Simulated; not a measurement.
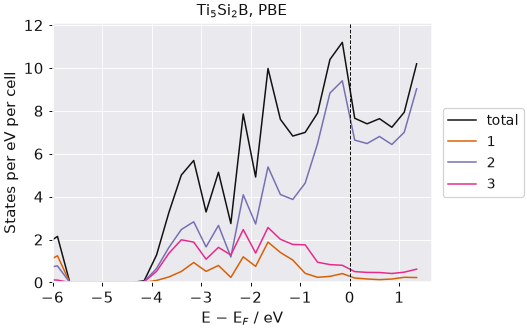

Density of states. Energies are counted from the Fermi level. The partial curves are projected on Löwdin-orthogonalised atomic shells.

The material is Ti$_{5}$Si$_{2}$B (defect cell), 8 atoms in the cell; a = 6.75 Å, b = 6.91 Å, c = 3.49 Å, α = 91.34°, β = 92.84°, γ = 61.15°.

DFT with PBE, PAW plane waves, no spin polarisation, 3×3×5 k mesh, 420 eV cutoff.

Q: Assign each number in the legend. The candidates: B, Si, Ti.

A: 1 is B; 2 is Ti; 3 is Si.

Q: What is the density of states at the Fermi level?

A: It is a metal. The density of states at the Fermi level is about 9.4 per eV and cell (mean within 0.25 eV), or 1.2 per atom.

The atoms aren't at rest in this cell (largest force 2.5 eV/Å), so the relaxed material can differ.

Run time: the run behind this (8 atoms in its input) took 1.9 min of wall time on 2 threads (processor not recorded). The program was a development build.
